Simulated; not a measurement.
**SiNH$_{6}$F: geometry relaxation (part 1 of 2)**

SiNH$_{6}$F, computed with RKS PBE0-D4/def2-SVP.

The input holds or restrains some coordinates. It belongs to a series of runs on one base structure; here: pulled along the bonds that form and break, towards end B. Figures and captions count atoms from 1; the log counts them from 0 in places.

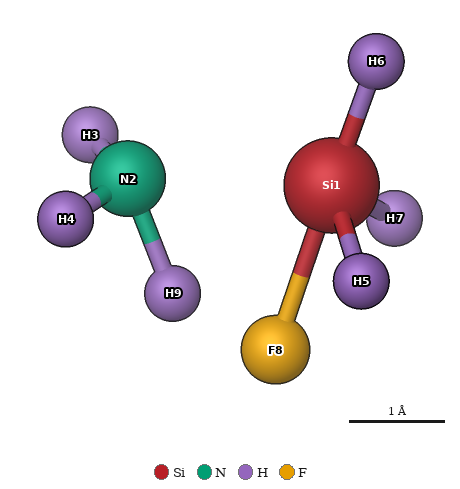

**Figure 1.** The input geometry (ball-and-stick view, seen at a tilt; atoms are numbered from 1 in the order of the input).

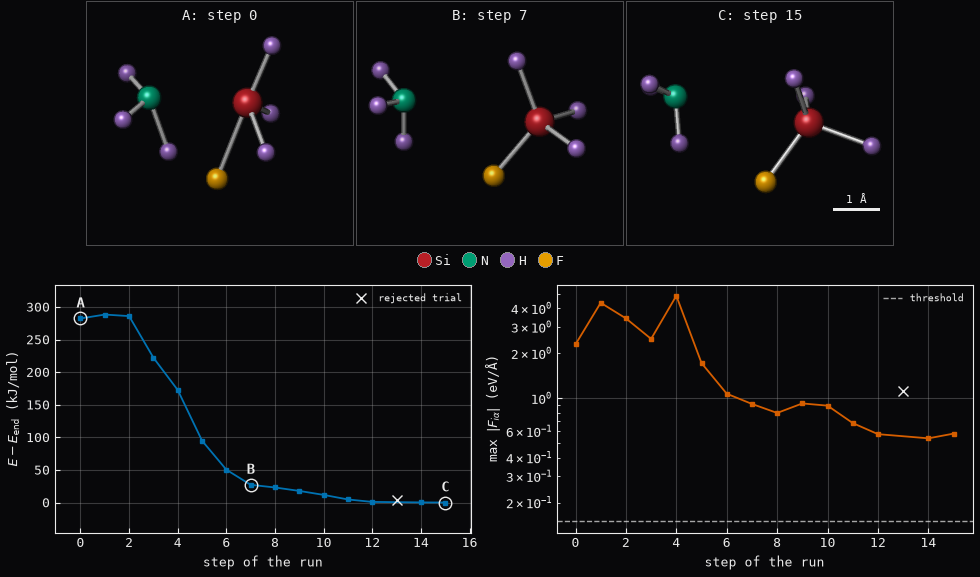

**Figure 2.** Frames of the restrained relaxation (ball-and-stick view, seen at a tilt) above the curves, on which the letters mark them (the first geometry is step 0 here and step 1 in the log).

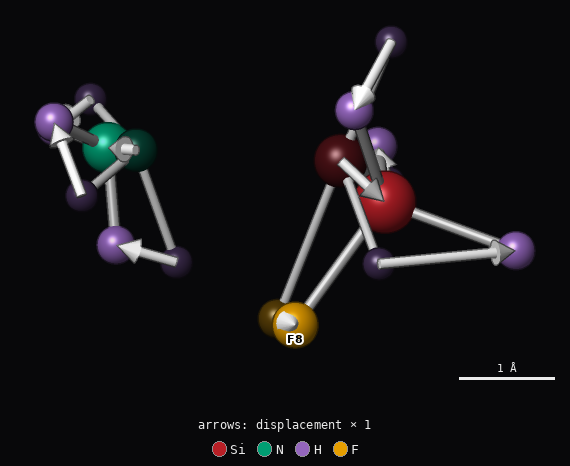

**Figure 3.** Start (faint) and end (solid) with the displacements as white arrows, at true length (ball-and-stick view, seen at a tilt). The two geometries are laid on each other by the best rigid fit. After 15 geometry steps the energy has fallen by 282.3 kJ/mol. The largest force component goes from 2.3 to 0.58 eV/Å. The line search rejected the trial step at point 13 (counted from 0) and went back. H5 moves most after the best rigid fit: 1.59 Å. By element the largest moves are H 1.59 Å, F 0.72 Å, Si 0.64 Å, N 0.41 Å. Distances before and after: N2–H9 1.314 → 1.037 Å, Si1–F8 1.890 → 1.615 Å, N2–H3 1.060 → 1.020 Å, Si1–H5 1.460 → 1.499 Å. Among the angles that change: H6–Si1–F8 176.6° → 110.8°, H5–Si1–F8 67.2° → 105.0°, H7–Si1–F8 72.8° → 110.4°. (Atoms are counted from 1 in the order of the input.)

The input that produced these results follows, with the program's output.

Input file
```yaml
crystal:
  periodic: [false, false, false]
  atoms:
    - { symbol: Si, position_ang: [0.0, 0.0, 0.0] }
    - { symbol: "N", position_ang: [0.0, 0.0, 2.17] }
    - { symbol: H, position_ang: [-0.877, -0.2713, 2.7] }
    - { symbol: H, position_ang: [0.877, 0.2713, 2.7] }
    - { symbol: H, position_ang: [1.3768, 0.0, -0.4862] }
    - { symbol: H, position_ang: [-0.6877, 1.1914, -0.4862] }
    - { symbol: H, position_ang: [-0.6877, -1.1914, -0.4862] }
    - { symbol: F, position_ang: [0.9864, -1.498, 0.596] }
    - { symbol: H, position_ang: [0.6732, -1.0222, 1.6919] }
basis:
  gaussian: { orbitals: def2-SVP }
hamiltonian:
  xc: pbe0
  dispersion: d4
relax:
  f_tol: 0.15
  max_steps: 25
  restrain:
    - { distance: [0, 7], at: 1.59, k: 30.0 }
    - { distance: [8, 1], at: 1.06, k: 30.0 }
    - { distance: [0, 1], at: 3.02, k: 30.0 }
    - { distance: [8, 7], at: 2.12, k: 30.0 }
```

Run as:
```bash
dft run input.yaml --threads 1 --pin off --max-ram 2048MiB --backend cpu --events-out ev --progress --plain --runs-dir out
```

Log
```
The last accepted step is kept in [file] (removed where the run ends without a failure and the disk answers)
Engine: dft, aarch64-unknown-linux-gnu
Functional definition: PBE0
  parameter a = 0.25
  parameter kappa = 0.804
  parameter beta = 0.06672455060314922
  exchange = (1 - a)*pbe_x(kappa = kappa, mu = beta*pi^2/3) + a*exact_x
  correlation = pbe_c(beta = beta)
805 factors; integrals over basis functions are off by at most 4.0e-4 eV
mean field evaluation 1: about -12162.8724 eV, gradient 4.6e1 eV
mean field evaluation 2: about -12159.1294 eV, gradient 6.2e1 eV
mean field evaluation 4: about -12166.8465 eV, gradient 3.5e0 eV
mean field evaluation 8: about -12166.8719 eV, gradient 5.8e-2 eV
mean field -12166.87189619 eV, -447.1242951828 hartree, gradient 7.7e-5 eV, S^2 0.000000; 0 other end points of the search recorded, 0 dependent functions left out
the calculation of the forces begins
reference -12166.87192031 eV, -447.1242960695 hartree; 18, 18 occupied and 58, 58 virtual orbitals, 805 factors
relax step   1: F+E_penalty+E_count = -12166.97270977 eV  Δ(F+E_penalty+E_count) = +0.000e0 eV  max|allowed force component| = 2.293e0 eV/Å  E_restraint = 24.90137635 eV  max|allowed force component, restraints' pulls added| = 2.638e1 eV/Å  Δτ_max = 0.0000 Å  (23 SCF iters, accepted)
  distance Si 0 - F 7 = 1.8900 Å
  distance H 8 - N 1 = 1.3140 Å
  distance Si 0 - N 1 = 2.1700 Å
  distance H 8 - F 7 = 1.2351 Å
these checks for a lower state are left out or cut short: starts, cluster_reference, orbital_swaps, neighbouring_geometries, increment
805 factors; integrals over basis functions are off by at most 4.7e-4 eV
mean field evaluation 16: about -12165.7951 eV, gradient 1.6e1 eV
mean field -12166.81210949 eV, -447.1220980623 hartree, gradient 1.1e-5 eV, S^2 0.000000; 0 other end points of the search recorded, 0 dependent functions left out
[... from here on the field's lines of each further geometry are left out, up to the last ...]
relax step   2: F+E_penalty+E_count = -12166.91043102 eV  Δ(F+E_penalty+E_count) = +6.228e-2 eV  max|allowed force component| = 4.352e0 eV/Å  E_restraint = 10.10061706 eV  max|allowed force component, restraints' pulls added| = 1.759e1 eV/Å  Δτ_max = 0.1939 Å  (32 SCF iters, accepted)
relax step   3: F+E_penalty+E_count = -12166.93473342 eV  Δ(F+E_penalty+E_count) = -2.430e-2 eV  max|allowed force component| = 3.423e0 eV/Å  E_restraint = 2.51220355 eV  max|allowed force component, restraints' pulls added| = 6.504e0 eV/Å  Δτ_max = 0.1947 Å  (32 SCF iters, accepted)
relax step   4: F+E_penalty+E_count = -12167.59642326 eV  Δ(F+E_penalty+E_count) = -6.617e-1 eV  max|allowed force component| = 2.495e0 eV/Å  E_restraint = 0.19256251 eV  max|allowed force component, restraints' pulls added| = 1.410e0 eV/Å  Δτ_max = 0.1946 Å  (27 SCF iters, accepted)
relax step   5: F+E_penalty+E_count = -12168.11023677 eV  Δ(F+E_penalty+E_count) = -5.138e-1 eV  max|allowed force component| = 4.850e0 eV/Å  E_restraint = 0.04336800 eV  max|allowed force component, restraints' pulls added| = 4.554e0 eV/Å  Δτ_max = 0.1949 Å  (27 SCF iters, accepted)
relax step   6: F+E_penalty+E_count = -12168.91625636 eV  Δ(F+E_penalty+E_count) = -8.060e-1 eV  max|allowed force component| = 1.719e0 eV/Å  E_restraint = 0.02529317 eV  max|allowed force component, restraints' pulls added| = 1.452e0 eV/Å  Δτ_max = 0.1953 Å  (26 SCF iters, accepted)
relax step   7: F+E_penalty+E_count = -12169.37740158 eV  Δ(F+E_penalty+E_count) = -4.611e-1 eV  max|allowed force component| = 1.072e0 eV/Å  E_restraint = 0.01698753 eV  max|allowed force component, restraints' pulls added| = 8.469e-1 eV/Å  Δτ_max = 0.1949 Å  (26 SCF iters, accepted)
relax step   8: F+E_penalty+E_count = -12169.61707359 eV  Δ(F+E_penalty+E_count) = -2.397e-1 eV  max|allowed force component| = 9.156e-1 eV/Å  E_restraint = 0.01839047 eV  max|allowed force component, restraints' pulls added| = 4.202e-1 eV/Å  Δτ_max = 0.2000 Å  (26 SCF iters, accepted)
relax step   9: F+E_penalty+E_count = -12169.65937319 eV  Δ(F+E_penalty+E_count) = -4.230e-2 eV  max|allowed force component| = 7.969e-1 eV/Å  E_restraint = 0.01827735 eV  max|allowed force component, restraints' pulls added| = 1.695e-1 eV/Å  Δτ_max = 0.1999 Å  (25 SCF iters, accepted)
relax step  10: F+E_penalty+E_count = -12169.71411743 eV  Δ(F+E_penalty+E_count) = -5.474e-2 eV  max|allowed force component| = 9.227e-1 eV/Å  E_restraint = 0.02298269 eV  max|allowed force component, restraints' pulls added| = 3.626e-1 eV/Å  Δτ_max = 0.1954 Å  (26 SCF iters, accepted)
relax step  11: F+E_penalty+E_count = -12169.77723614 eV  Δ(F+E_penalty+E_count) = -6.312e-2 eV  max|allowed force component| = 8.918e-1 eV/Å  E_restraint = 0.02137521 eV  max|allowed force component, restraints' pulls added| = 5.076e-1 eV/Å  Δτ_max = 0.1946 Å  (25 SCF iters, accepted)
relax step  12: F+E_penalty+E_count = -12169.84994625 eV  Δ(F+E_penalty+E_count) = -7.271e-2 eV  max|allowed force component| = 6.817e-1 eV/Å  E_restraint = 0.01832407 eV  max|allowed force component, restraints' pulls added| = 2.077e-1 eV/Å  Δτ_max = 0.2000 Å  (25 SCF iters, accepted)
relax step  13: F+E_penalty+E_count = -12169.88878613 eV  Δ(F+E_penalty+E_count) = -3.884e-2 eV  max|allowed force component| = 5.747e-1 eV/Å  E_restraint = 0.01783210 eV  max|allowed force component, restraints' pulls added| = 6.364e-2 eV/Å  Δτ_max = 0.2000 Å  (24 SCF iters, accepted)
relax step  14: F+E_penalty+E_count = -12169.85815433 eV  Δ(F+E_penalty+E_count) = +3.063e-2 eV  max|allowed force component| = 1.115e0 eV/Å  E_restraint = 0.01215176 eV  max|allowed force component, restraints' pulls added| = 8.274e-1 eV/Å  Δτ_max = 0.1952 Å  (26 SCF iters, rejected (line search))
relax step  15: F+E_penalty+E_count = -12169.89643367 eV  Δ(F+E_penalty+E_count) = -7.648e-3 eV  max|allowed force component| = 5.389e-1 eV/Å  E_restraint = 0.01875680 eV  max|allowed force component, restraints' pulls added| = 1.553e-1 eV/Å  Δτ_max = 0.0951 Å  (26 SCF iters, accepted)
the calculation of the forces begins
reference -12169.80528409 eV, -447.2320951999 hartree; 18, 18 occupied and 58, 58 virtual orbitals, 805 factors
relax step  16: F+E_penalty+E_count = -12169.89823303 eV  Δ(F+E_penalty+E_count) = -1.799e-3 eV  max|allowed force component| = 5.795e-1 eV/Å  E_restraint = 0.01826765 eV  max|allowed force component, restraints' pulls added| = 9.609e-2 eV/Å  Δτ_max = 0.0422 Å  (26 SCF iters, accepted)
  distance Si 0 - F 7 = 1.6154 Å
  distance H 8 - N 1 = 1.0367 Å
  distance Si 0 - N 1 = 3.0161 Å
  distance H 8 - F 7 = 2.1238 Å
805 factors; integrals over basis functions are off by at most 6.4e-4 eV
mean field evaluation 128: about -12169.7890 eV, gradient 1.6e0 eV
mean field -12169.80525785 eV, -447.2320942358 hartree, gradient 5.6e-6 eV, S^2 0.000000; 1 other end points of the search recorded, 0 dependent functions left out
the calculation of the forces begins
reference -12169.80528409 eV, -447.2320951999 hartree; 18, 18 occupied and 58, 58 virtual orbitals, 805 factors
Total energy: -12169.89825926 eV, -447.2355119746 hartree
Atom 0 at     0.397317    -0.222653    -0.483334 Å, force    -0.535973     0.391847    -0.338715 eV/Å
Atom 1 at    -0.237313    -0.214459     2.465265 Å, force     0.537065    -0.405285    -0.102190 eV/Å
Atom 2 at    -0.962699    -0.688082     3.003788 Å, force     0.051464     0.014204    -0.047851 eV/Å
Atom 3 at     0.126054     0.529826     3.061887 Å, force    -0.033218    -0.057376    -0.045503 eV/Å
Atom 4 at     0.905934    -0.356399    -1.886864 Å, force    -0.018797     0.005492     0.051725 eV/Å
Atom 5 at     0.441618     1.214673    -0.101167 Å, force     0.004012    -0.038978    -0.007581 eV/Å
Atom 6 at    -0.970910    -0.805935    -0.417554 Å, force     0.046817     0.029031    -0.007268 eV/Å
Atom 7 at     1.421538    -1.087791     0.417793 Å, force     0.528121    -0.405397     0.303255 eV/Å
Atom 8 at     0.539461    -0.889381     2.339487 Å, force    -0.579490     0.466463     0.194130 eV/Å
Dipole moment:    -0.124991     0.051083     0.331007 e Å
```

Trajectory as extended XYZ (Å, eV, eV/Å), 16 frames, from step=1 to step=16
```
9
Properties=species:S:1:pos:R:3:forces:R:3 step=1 energy=-12166.97271
Si    0.0000    0.0000    0.0000    0.9563  -0.9353   1.0585
N     0.0000    0.0000    2.1700    1.4920  -1.9008  -1.6896
H    -0.8770   -0.2713    2.7000    1.7260   0.6849  -0.4973
H     0.8770    0.2713    2.7000   -1.9779   0.4648  -0.3274
H     1.3768    0.0000   -0.4862    0.4756   1.6903  -0.8474
H    -0.6877    1.1914   -0.4862   -0.6069   0.8757   0.4408
H    -0.6877   -1.1914   -0.4862   -1.4510   0.1686  -0.4794
F     0.9864   -1.4980    0.5960    0.8980  -1.6253   2.2931
H     0.6732   -1.0222    1.6919   -1.5121   0.5770   0.0486
```

Cost: the PBE0-D4/def2-SVP relaxation behind this (9 atoms in its input) needed 37 s (wall time) on one thread of Arm Neoverse V2, with a peak memory of 0.13 GiB. The host was shared, so the time is rough. The program was a development build.
